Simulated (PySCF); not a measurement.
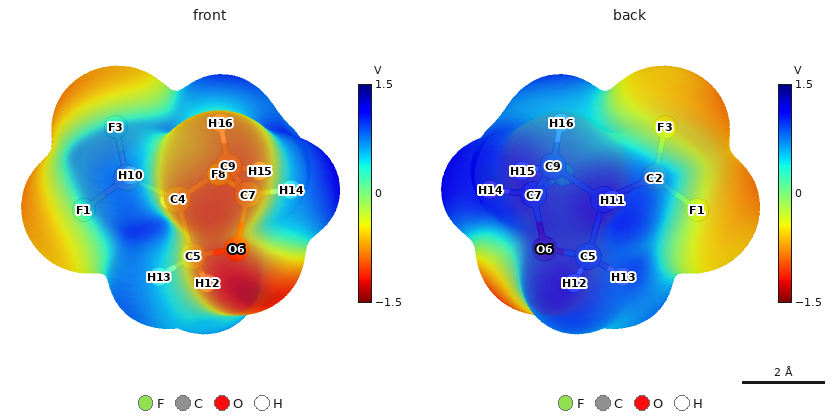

The picture shows: C5H7F3O. The electrostatic potential painted on the density surface at 0.002 e/bohr³, seen from the front and from behind; the colour scale runs from red (negative) to blue (positive).

Geometry: PBE0-D3(BJ)/def2-SVP.

Theory: PySCF, PBE0/pcSseg-1, SCF density, gas phase, non-relativistic.

The calculation's input:

```
{"job": {"kind": "nmr", "xc": "PBE0", "basis": "pcSseg-1"}, "charge": 0, "multiplicity": 1}
F     -1.034080    -2.210290    -1.123257
C     -0.043607    -1.286863    -1.073622
F      1.115955    -1.916742    -1.371185
C      0.034820    -0.710025     0.324447
C     -1.242278     0.045256     0.709203
O     -0.952875     1.432067     0.572445
C      0.308431     1.619317     0.072645
F      0.262975     1.723795    -1.309075
C      1.098791     0.381268     0.446869
H     -0.236028    -0.525837    -1.847291
H      0.227985    -1.560596     0.995022
H     -1.529865    -0.146958     1.754726
H     -2.096631    -0.225946     0.069018
H      0.705073     2.576060     0.445050
H      1.437721     0.469178     1.489582
H      1.976198     0.220862    -0.193015
```

Run with:

```sh
OMP_NUM_THREADS=1 python probes_run.py task.json out
```

Describe the electrostatic potential map.

The most negative region (about −1.2 V) lies over O6, the most positive (about +1.2 V) over H14 and H15. O6 is a likely acceptor of a hydrogen bond.

How polar is the molecule by this calculation?

Its dipole moment is 2.47 D.

Timing: the PBE0/pcSseg-1 NMR shielding run behind this (16 atoms in its input) took 34 s of wall time on one thread of Arm Neoverse V1, with a peak memory of 0.98 GiB. The host was shared with other jobs, which can slow a run.
